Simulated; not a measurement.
## 1T-TaSSe bilayer (like faces together) in a perpendicular field

What dipole does a perpendicular field induce in the 1T-TaSSe bilayer (like faces together)? A positive field points along +c.

Method: plane-wave DFT, PBE-D3(BJ), built-in PAW.

## (1) The starting structure

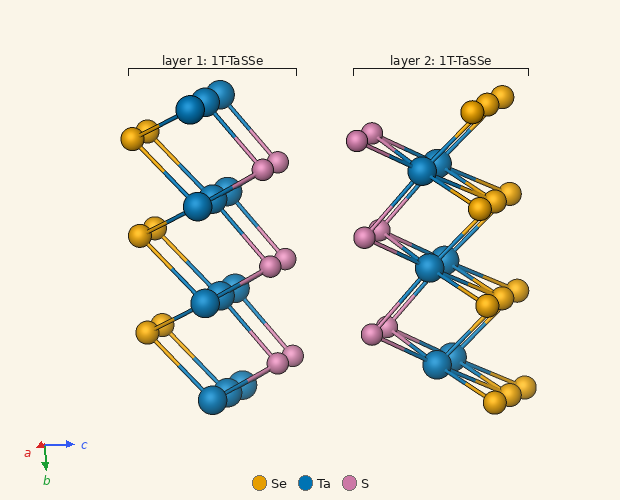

Start, viewed from the side, with the c axis across the page; selenium orange, tantalum blue, sulfur pink. 2×3×1 cells are drawn. Bonds to atoms that aren't drawn are left out. Some periodic images of atoms are drawn too.

The cell holds 6 atoms: 2 Se, 2 Ta and 2 S. Its edges and angles: a = 3.405 Å, b = 3.405 Å, c = 51.449 Å, α = 90.0°, β = 90.0°, γ = 120.0°. Regions: layer 1: 1T-TaSSe, 3 atoms (1 Se, 1 Ta and 1 S); layer 2: 1T-TaSSe, 3 atoms (1 Se, 1 Ta and 1 S). Vacuum lies along c.

## (2) Relaxation

The starting cell is a guess, so the in-plane lattice and the atoms are relaxed first, with the slab cut off from its images along the normal.

input.yaml

```yaml
crystal:
  lattice:
    - [3.405, 0.0, 0.0]
    - [-1.7025, 2.9488164999, 0.0]
    - [0.0, 0.0, 51.4490768303]
  atoms:
    - { symbol: Se, position: [0.6666666667, 0.3333333333, 0.4003959112] }
    - { symbol: Ta, position: [0.0, 0.0, 0.4377721496], spin: 1.0 }
    - { symbol: S, position: [0.3333333333, 0.6666666667, 0.4708449579] }
    - { symbol: Se, position: [0.0, 0.0, 0.5996040888] }
    - { symbol: Ta, position: [0.3333333333, 0.6666666667, 0.5622278504], spin: 1.0 }
    - { symbol: S, position: [0.6666666667, 0.3333333333, 0.5291550421] }
  periodic: [true, true, false]
magnetization:
  spin_polarized: true
kpoints:
  mp_grid: { grid: [12, 12, 1] }
hamiltonian:
  xc: pbe
  dispersion: d3bj
scf:
  occupations: { method: fermi_dirac, width: 0.05 }
  convergence: { dr2_threshold: 1.0e-09 }
relax:
  f_tol: 0.004
  max_steps: 90
  cell: {}
output:
  write_potential: true
  write_density: true
  volumetric_format: npy
```

Command:

```bash
$ dft run input.yaml --threads 4 --pin off --max-ram 12288MiB --backend cpu --events-out ev --progress --plain --runs-dir out
```

Numbers of over 12 decimals in the logs are rounded to 6 here.

The log of the run:

```text
Warning: relax.cell: scf.convergence.dr2_threshold = 1e-9 eV is looser than the 1.46332500494e-10 eV advised for a relaxation that steers and ends on the stress (1e-10 eV for each atom of the cell: 6, times the square of relax.cell.stress_2d_tol = 0.05 N/m over 20.2 Å (the atoms' height at the walk's start and 5 Å past either face), 2.469e-2 GPa, over a crystal's default 0.05). What an SCF threshold leaves in a stress goes as its square root, and in the free energy as the threshold itself, and one threshold admits the most on a small cell: [figures from the program's tests cut] Set scf.convergence.dr2_threshold to 1.46332500494e-10 eV or tighter. [rest of the remark cut]
Engine: dft, x86_64-unknown-linux-gnu
Pseudopotentials: kind: paw
Pseudopotential: Se, paw, valence charge 16, recommended cutoff 420 eV (normal), Se.paw
Pseudopotential: Ta, paw, valence charge 13, recommended cutoff 420 eV (normal), Ta.paw
Pseudopotential: S, paw, valence charge 6, recommended cutoff 420 eV (normal), S.paw
Functional definition: PBE
  parameter kappa = 0.804
  parameter beta = 0.066725
  exchange = pbe_x(kappa = kappa, mu = beta*pi^2/3)
  correlation = pbe_c(beta = beta)
Crystal: 6 atoms, lattice volume = 516.586 Å³
Basis set: ecut = 420 eV, 10131 PW (Γ), exchange–correlation on 48×48×720 points (8 copies of the dense FFT grid, shifted against one another)
Bands: 44, of which v1, the nominal top of the filled ones, is band 35 counted from 1 (34 counted from 0)
Symmetry: 6 space group operations
Space group: P3m1 (ITA 156), of the structure as read, at distance tolerance 8.0e-5 Å
Magnetic group: BNS 156.49 (UNI 1279), of the structure as read, at distance tolerance 8.0e-5 Å
k-points: 19 of 144 (time reversal used)
Non-local potential: Se, projectors of the file, l = 0: 2, l = 1: 2, l = 2: 3, l = 3: 1
Non-local potential: Ta, projectors of the file, l = 0: 3, l = 1: 2, l = 2: 2, l = 3: 1
Non-local potential: S, projectors of the file, l = 0: 2, l = 1: 2, l = 2: 2
PAW form: soft (Blöchl's): semilocal exchange-correlation on the pseudo side does not see the compensation charge
PAW one-centre angular grid: Se, 590 points (default); XC on 64 Gauss nodes
PAW one-centre angular grid: Ta, 590 points (default); XC on 64 Gauss nodes
PAW one-centre angular grid: S, 110 points (default); XC on 64 Gauss nodes
Initial density: superposition of atomic densities (neutral atoms: chi_scale 0, normalization atom)
Starting moments: Σ|m| = 2 μB on 2 of 6 sites
Initial wavefunctions: pseudopotential atomic-orbital guess
Functional: x = pbe(κ = 0.804, μ = 0.219515), c = pbe(β = 0.066725)
SCF iter   1: F=—  HF=-32613.894652 eV  |F-HF|=—  |Δ(HF+E_count)|=         —  Δρ=1.24e-2 (↑1.24e-2 ↓9.28e-3)  dr2=3.62e0  dr2_m=8.01e-2  M=0.921 μB ∫|m|=1.254 μB  β_m=0.30  ethr=3.10e-3  ⟨swp⟩=13.1  Hψ=9634  notcnv=0
Mixer restart at iter 1: flushing history
preconditioner: auto → LDOS  [metal: Δε(μ)=0.003 eV  Ē_g=8.196 eV  σ=0.050 eV  W_gap=0.02  n_scr=32 (ndim 8)  ℏωp=9.5 eV  f_vac=0.724  D(μ)=3.24/eV (n_scr^D=16)]
spin=Collinear: LDOS preconditioning applied to the charge; magnetization (m = ρ↑ − ρ↓) channel mixes plain (no charge-response kernel on spin).
SCF iter   2: F=—  HF=-32613.325576 eV  |F-HF|=—  |Δ(HF+E_count)|=   5.69e-1  Δρ=8.63e-3 (↑8.63e-3 ↓6.20e-3)  dr2=1.56e0  dr2_m=4.72e-2  M=0.824 μB ∫|m|=1.158 μB  β_m=0.54  ethr=3.10e-3  ⟨swp⟩=2.6  Hψ=2605  notcnv=0  defer=84
SCF iter   3: F=—  HF=-32613.138797 eV  |F-HF|=—  |Δ(HF+E_count)|=   1.87e-1  Δρ=2.28e-3 (↑2.28e-3 ↓2.03e-3)  dr2=3.31e-2  dr2_m=9.30e-3  M=0.530 μB ∫|m|=0.824 μB  β_m=0.69  ethr=2.23e-3  ⟨swp⟩=4.1  Hψ=3406  notcnv=0  defer=84
SCF iter   4: F=—  HF=-32613.209529 eV  |F-HF|=—  |Δ(HF+E_count)|=         —  Δρ=2.09e-3 (↑2.09e-3 ↓1.66e-3)  dr2=5.37e-3  dr2_m=1.62e-2  M=0.170 μB ∫|m|=0.337 μB  β_m=0.69  ethr=4.73e-5  ⟨swp⟩=3.4  Hψ=3722  notcnv=0  defer=85
SCF iter   5: F=—  HF=-32613.212132 eV  |F-HF|=—  |Δ(HF+E_count)|=   2.60e-3  Δρ=9.71e-4 (↑8.80e-4 ↓9.71e-4)  dr2=2.41e-4  dr2_m=4.02e-3  M=0.094 μB ∫|m|=0.199 μB  β_m=0.84  ethr=7.66e-6  ⟨swp⟩=3.0  Hψ=3388  notcnv=0  defer=85
SCF iter   6: F=—  HF=-32613.215072 eV  |F-HF|=—  |Δ(HF+E_count)|=   2.94e-3  Δρ=1.87e-4 (↑1.87e-4 ↓1.63e-4)  dr2=1.05e-4  dr2_m=1.37e-4  M=0.019 μB ∫|m|=0.045 μB  β_m=0.91  ethr=3.44e-7  ⟨swp⟩=4.7  Hψ=4500  notcnv=0  defer=81
SCF iter   7: F=—  HF=-32613.215233 eV  |F-HF|=—  |Δ(HF+E_count)|=   1.61e-4  Δρ=4.33e-5 (↑4.33e-5 ↓3.93e-5)  dr2=1.77e-5  dr2_m=6.86e-6  M=0.004 μB ∫|m|=0.011 μB  β_m=0.88  ethr=1.50e-7  ⟨swp⟩=3.4  Hψ=3954  notcnv=0  defer=81
SCF iter   8: F=—  HF=-32613.215243 eV  |F-HF|=—  |Δ(HF+E_count)|=   9.42e-6  Δρ=1.01e-5 (↑8.04e-6 ↓1.01e-5)  dr2=1.26e-6  dr2_m=2.53e-7  M=0.000 μB ∫|m|=0.002 μB  β_m=0.86  ethr=2.53e-8  ⟨swp⟩=3.3  Hψ=3433  notcnv=0  defer=81
SCF iter   9: F=—  HF=-32613.215243 eV  |F-HF|=—  |Δ(HF+E_count)|=   7.02e-7  Δρ=2.72e-6 (↑2.72e-6 ↓2.54e-6)  dr2=1.11e-7  dr2_m=2.01e-8  M=0.000 μB ∫|m|=0.000 μB  β_m=0.80  ethr=1.81e-9  ⟨swp⟩=3.1  Hψ=3407  notcnv=0  defer=81
SCF iter  10: F=—  HF=-32613.215243 eV  |F-HF|=—  |Δ(HF+E_count)|=   8.55e-8  Δρ=9.77e-7 (↑8.69e-7 ↓9.77e-7)  dr2=5.65e-9  dr2_m=3.51e-9  M=-0.000 μB ∫|m|=0.000 μB  β_m=0.90  ethr=1.59e-10  ⟨swp⟩=3.7  Hψ=3667  notcnv=0  defer=81
SCF iter  11: F=—  HF=-32613.215244 eV  |F-HF|=—  |Δ(HF+E_count)|=   1.35e-8  Δρ=4.09e-7 (↑4.09e-7 ↓3.41e-7)  dr2=1.08e-9  dr2_m=5.54e-10  M=-0.000 μB ∫|m|=0.000 μB  β_m=0.92  ethr=8.07e-12  ⟨swp⟩=3.3  Hψ=3743  notcnv=0  defer=81
SCF iter  12: F=-32613.215244 eV  HF=-32613.215244 eV  |F-HF|=7.57e-10  |Δ(HF+E_count)|=   3.92e-9  Δρ=1.10e-7 (↑9.07e-8 ↓1.10e-7)  dr2=1.61e-10  dr2_m=4.21e-11  M=-0.000 μB ∫|m|=0.000 μB  ethr=1.43e-12  ⟨swp⟩=8.7  Hψ=12183  notcnv=0
WARN: the starting moments were not kept: the SCF closed with an absolute magnetisation of 4.1e-5 μB, where they sum to 2 μB in size (2 sites). That is at most 0.1 of that sum. Measured as dr2_m measures the in/out step, that magnetisation stands 1.0e-10 eV from none, at or under the dr2_threshold of 1.0e-9 eV: it is no larger than a step whose dr2_m would equal this threshold. The system may hold no moment; this SCF [...]
SCF 1 converged in 12 iterations: F = -32613.215244 eV  dr2 = 1.61e-10
  greatest PAW one-centre occupation: 1.000 electrons in one spin orbital (limit 2), on the Se atom at site 3 (counted from 0), in its partial waves of l = 2
[...]
relax step   4: F+E_penalty+E_count = -32614.37324835 eV  Δ(F+E_penalty+E_count) = -9.118e-3 eV  max|allowed force component| = 1.393e-1 eV/Å  Δτ_max = 0.1926 Å  P = -0.108 N/m  Ω = 512.026 Å³  energy of the carried Pulay correction = +1.492e-4 eV  fix = [c, alpha, beta]  reactions: c -0.000 N/m  (10 SCF iters, accepted)
[...]
relax step   5: F+E_penalty+E_count = -32614.37956878 eV  Δ(F+E_penalty+E_count) = -6.320e-3 eV  max|allowed force component| = 2.305e-2 eV/Å  Δτ_max = 0.0945 Å  P = -0.010 N/m  Ω = 512.903 Å³  energy of the carried Pulay correction = +1.204e-4 eV  fix = [c, alpha, beta]  reactions: c -0.000 N/m  (10 SCF iters, accepted)
[...]
relax step   6: F+E_penalty+E_count = -32614.38050253 eV  Δ(F+E_penalty+E_count) = -9.338e-4 eV  max|allowed force component| = 2.480e-3 eV/Å  Δτ_max = 0.0246 Å  P = -0.009 N/m  Ω = 512.808 Å³  energy of the carried Pulay correction = +1.235e-4 eV  fix = [c, alpha, beta]  reactions: c -0.000 N/m  (8 SCF iters, accepted)
Initial wavefunctions: pseudopotential atomic-orbital guess (no wavefunctions were taken with the density)
iter 1 solved again at ethr=9.32e-8 eV; its pass at ethr=3.10e-3 eV (dr2=6.52e-5 eV) is discarded
SCF iter   1: F=—  HF=-32614.380474 eV  |F-HF|=—  |Δ(HF+E_count)|=         —  Δρ=2.17e-6 (↑2.16e-6 ↓2.17e-6)  dr2=1.31e-8  dr2_m=4.71e-11  M=-0.000 μB ∫|m|=0.000 μB  β_m=0.65  ethr=9.32e-8  ⟨swp⟩=6.3  Hψ=18164  notcnv=0
eigensolver tolerance schedule: the retry pair's looser diagonalisation over-reported the residual by 4982.08 of it (diagonalisation noise at 0.18 of the residual, at the tolerance the schedule requests for it); recorded, not acted on — ethr = c·dr2/N_el stays at c = 1.0e-1
preconditioner: auto → LDOS  [metal: Δε(μ)=0.064 eV  Ē_g=8.547 eV  σ=0.050 eV  W_gap=0.30  n_scr=26 (ndim 8)  ℏωp=9.6 eV  f_vac=0.747  D(μ)=3.49/eV (n_scr^D=18)]
spin=Collinear: LDOS preconditioning applied to the charge; magnetization (m = ρ↑ − ρ↓) channel mixes plain (no charge-response kernel on spin).
SCF iter   2: F=—  HF=-32614.380356 eV  |F-HF|=—  |Δ(HF+E_count)|=   1.18e-4  Δρ=8.36e-7 (↑8.23e-7 ↓8.36e-7)  dr2=3.41e-9  dr2_m=1.77e-11  M=-0.000 μB ∫|m|=0.000 μB  β_m=0.53  ethr=1.87e-11  ⟨swp⟩=5.6  Hψ=6155  notcnv=0
SCF iter   3: F=—  HF=-32614.380356 eV  |F-HF|=—  |Δ(HF+E_count)|=   3.21e-9  Δρ=3.92e-7 (↑3.81e-7 ↓3.92e-7)  dr2=3.85e-10  dr2_m=1.07e-11  M=-0.000 μB ∫|m|=0.000 μB  β_m=0.68  ethr=4.88e-12  ⟨swp⟩=3.7  Hψ=3502  notcnv=0
SCF iter   4: F=-32614.380356 eV  HF=-32614.380356 eV  |F-HF|=2.40e-10  |Δ(HF+E_count)|=   1.55e-9  Δρ=3.73e-8 (↑3.73e-8 ↓3.30e-8)  dr2=6.25e-12  dr2_m=1.61e-12  M=-0.000 μB ∫|m|=0.000 μB  ethr=1.00e-12  ⟨swp⟩=13.0  Hψ=12937  notcnv=0
the starting moments were not kept: the SCF closed with an absolute magnetisation of 8.0e-6 μB, where they sum to 2 μB in size (2 sites). That is at most 0.1 of that sum. Measured as dr2_m measures the in/out step, that magnetisation stands 3.9e-12 eV from none, at or under the dr2_threshold of 1.0e-9 eV: it is no larger than a step whose dr2_m would equal this threshold.
SCF 7 converged in 4 iterations: F = -32614.380356 eV  dr2 = 6.25e-12
relax step   7: F+E_penalty+E_count = -32614.38035603 eV  Δ(F+E_penalty+E_count) = +1.465e-4 eV  max|allowed force component| = 2.447e-3 eV/Å  Δτ_max = 0.0000 Å  P = -0.006 N/m  Ω = 512.808 Å³  fix = [c, alpha, beta]  reactions: c -0.000 N/m  stress off target by 5.57e-3 N/m on what of the cell is left free  SCF on the basis re-selected at this cell (its energy is not comparable with the rows above)  (4 SCF iters)
basis re-selected at this cell: Δ(F+E_penalty+E_count) = +1.465e-4 eV, ΔP = +0.003 N/m vs the last step (what re-selecting the basis moved, of the pressure what is left beyond the Pulay correction that the steps carried, after the strain that the cell walked since its last selection, with what the two solves' SCF thresholds leave and, on support functions, any second-order correction that the steps lacked; it is no m [...]
WARN: The output density's exchange-correlation potential varies sharply where the density is thin. Do not read a vacuum level from v_tot or v_xc, or from such a field of the output density. On a cell that repeats whose density bears no net charge and no dipole along the vacuum's axis use v_es (v_loc + v_h of the components); under efield.dipole_correction with no amplitude use v_es + v_field, which holds any externa [...]
SCF converged after 4 iterations
Magnetization: -0.0000 μB (35.0000 up, 35.0000 down)
Absolute magnetization: 0.0000 μB (∫|ρ↑−ρ↓|, with the PAW one-centre terms)
Spin contamination: 0.0000 ħ² per cell (⟨S²⟩ above its minimum at these occupations)
Per-site moments (μB) at R_I (Å): [(3.2532575976299355e-7, 1.071773), (-1.698314321836804e-6, 1.017215), (-2.7600859877816962e-9, 1.017215), (2.8597150436320234e-7, 1.071704), (-1.7125880993225667e-6, 1.017685), (-5.096103438306307e-9, 1.017685)]
Free energy (F): -32614.380356 eV
Harris-Foulkes:  -32614.380356 eV  (|F-HF|=2.40e-10)
Internal energy: -32614.352021 eV  (E = F + TS)
E sigma→0 (E₀):  -32614.366188 eV
Entropy (-TS):   -0.028335 eV (-4.723 meV/atom)
Fermi energy:    -4.608639 eV
--- Per-component energies (eV) ---
  E_band       = -2177.614646
  E_kinetic    = 1184.340137
  E_local      = -392778.252051  (includes V_loc(G=0)·N_el)
  E_nonlocal   = -1106.171078
  E_hartree    = 195550.745946
  E_xc         = -841.058372
  E_vxc        = -781.293655  (∫ρ·V_xc dr)
  E_paw        = -21816.179034  (= ΣΔE_a)
  E_vpaw       = 202.270800  (= ΣTr[D̂ρ^β])
  E_aug_tail   = -0.000867  (compensation charges beyond the density's cutoff)
  E_ewald      = 187194.401804
  E_disp       = -2.178508  (pairwise vdW)
  E_smearing   = -0.028335  (= −TS)
  E_closure    = -0.000000  (closes the sum)
  Σ components = -32614.380356   (vs F -32614.380356, Δ=0.00e0)
--- Forces (eV/Å), atoms counted from 1 ---
  atom   1  Se    -0.00000000     0.00000000     0.00213242
  atom   2  Ta     0.00000000    -0.00000000     0.00239581
  atom   3  S      0.00000000     0.00000000    -0.00075996
  atom   4  Se    -0.00000000     0.00000000    -0.00244723
  atom   5  Ta     0.00000000    -0.00000000    -0.00196392
  atom   6  S      0.00000000    -0.00000000     0.00064298
  max |Σ_I F_I| component: 1.02e-7 eV/Å
--- 2D stress c σ (N/m, compression-positive) ---
       -0.005575       0.000000      -0.000000
       -0.000000      -0.005575       0.000000
       -0.000000       0.000000      -0.000000
  P = ½ c Tr σ = -0.0056 N/m
--- Band table (eV; the first three rows and the last of 38) ---
  k-point 0 ↑: bands = [... 31 lower, -4.9112, -4.8209, -4.8209, -4.5557, -4.4324, -4.4324, -4.4134, -4.4134, ... 5 higher]
  k-point 1 ↑: bands = [... 31 lower, -5.7623, -5.4066, -5.3273, -4.5661, -4.3572, -3.9840, -3.9321, -3.8859, ... 5 higher]
  k-point 2 ↑: bands = [... 31 lower, -6.4154, -5.9366, -5.8638, -4.7723, -4.6591, -3.6162, -3.3707, -3.3110, ... 5 higher]
  k-point 18 ↓: bands = [... 31 lower, -8.0874, -8.0725, -7.7750, -3.2654, -3.2115, -3.1926, -3.0743, -3.0477, ... 5 higher]
  the weakly bound empty levels are not read free of the cell's end (no_gap_told)
--- Relaxed structure (6 steps of the walk, 6 accepted, 1 SCFs on fresh bases) ---
  F+E_penalty+E_count = -32614.38035603 eV   max|allowed force component| = 2.447e-3 eV/Å   (the final SCF, on the basis selected at the relaxed cell)
  cell:  # Å, volume = 512.8079 Å³
    - [3.392526, 0.0, 0]
    - [-1.696263, 2.938014, 0]
    - [0, 0, 51.4490768303]
  atoms:
    - { symbol: Se, position: [0.666667, 0.333333, 0.410360] }
    - { symbol: Ta, position: [1.1175710007731545e-17, 0, 0.443542] }
    - { symbol: S, position: [0.333333, 0.666667, 0.472662] }
    - { symbol: Se, position: [-1.9283570863545267e-17, 0, 0.589649] }
    - { symbol: Ta, position: [0.333333, 0.666667, 0.556472] }
    - { symbol: S, position: [0.666667, 0.333333, 0.527316] }
```

Elapsed: 2.1 min, on 4 threads of Intel Xeon Platinum 8375C at 2.90GHz (Ice Lake), shared host; peak memory 1.4 GiB; 8.2 min of CPU time.

Relaxation path:

| step | energy less that of the first step (eV) | largest force component (eV/Å) | volume (Å³) |
| --- | --- | --- | --- |
| 1 | 0.0000 | 2.4429 | 516.59 |
| 2 | -1.0869 | 0.3745 | 508.90 |
| 3 | -1.1489 | 0.0782 | 512.21 |
| 4 | -1.1580 | 0.1393 | 512.03 |
| 5 | -1.1643 | 0.0230 | 512.90 |
| 6 | -1.1653 | 0.0025 | 512.81 |
| 7* | -1.1651 | 0.0024 | 512.81 |

Relaxation steps marked * repeat the geometry before them on a plane-wave basis chosen anew for their cell, so energy and pressure can jump there.

The run keeps the 6 symmetry operations that it works with, so distortions that break them were not tested.

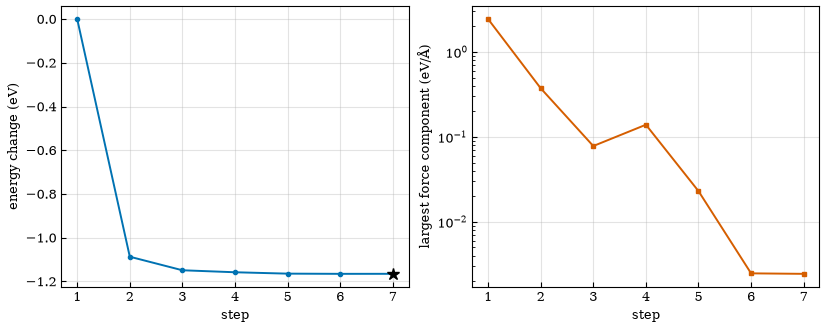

Energy and largest force along the relaxation. Stars mark steps on a basis chosen anew.

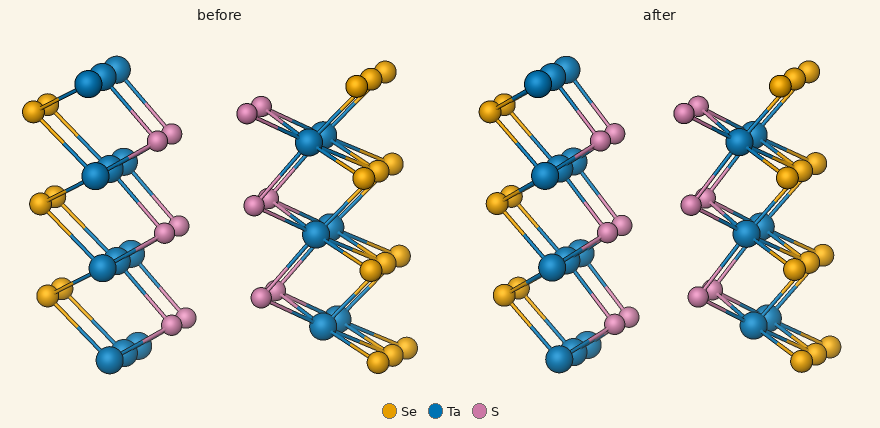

The structure before and after the relaxation, drawn at the same scale. Bonds to atoms that aren't drawn are left out.

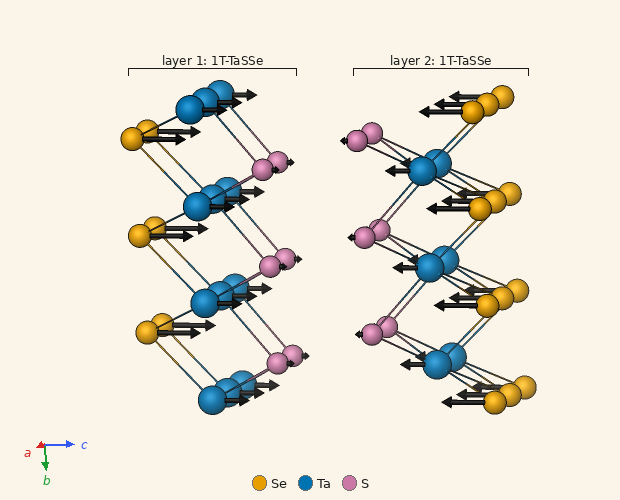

Displacements in the relaxation, exaggerated, measured against the changing cell; the longest in the cell stands for 0.51 Å. Bonds to atoms that aren't drawn are left out. 2×3×1 cells are drawn. Some periodic images of atoms are drawn too.

| cell as run | before | after | change |
| --- | --- | --- | --- |
| a (Å) | 3.405 | 3.393 | -0.4 % |
| b (Å) | 3.405 | 3.393 | -0.4 % |

The atoms that moved most (Å, along periodic axes as changes of fractional coordinates times the final cell, across vacuum about the mean position):

| atom | dx | dy | dz | length |
| --- | --- | --- | --- | --- |
| Se1 | 0.000 | 0.000 | 0.513 | 0.513 |
| Se4 | 0.000 | 0.000 | -0.512 | 0.512 |
| Ta2 | 0.000 | 0.000 | 0.297 | 0.297 |
| Ta5 | 0.000 | 0.000 | -0.296 | 0.296 |
| S6 | 0.000 | 0.000 | -0.095 | 0.095 |
| S3 | 0.000 | 0.000 | 0.093 | 0.093 |

Final coordinates:

```xyz
6
Lattice="3.3925 0.0000 0.0000 -1.6963 2.9380 0.0000 0.0000 0.0000 51.4491" Properties=species:S:1:pos:R:3
Se    1.6963    0.9793   21.1126
Ta    0.0000    0.0000   22.8198
S     0.0000    1.9587   24.3180
Se    0.0000    0.0000   30.3369
Ta    0.0000    1.9587   28.6300
S     1.6963    0.9793   27.1299
```

Numbers from this step:

- energy at zero smearing: -32614.3662 eV

The lattice constant a goes from 3.405 to 3.393 Å.

(Part 1 of 4 ends here.)

[Logs are printed without paths, hosts, clocks, repeated set-up lines and the standing remarks that a program may print on its own settings, such as how far it seeks lower states.]

[Hosts, paths, dates, database ids (printed as entryN), source tags and the programs' standing remarks are cut or masked in the printed files.]

[Maps of the electrostatic potential energy from the program leave out the sawtooth potential of an applied field or a dipole correction, so their vacuum need not be flat; planar profiles and work functions include it.]
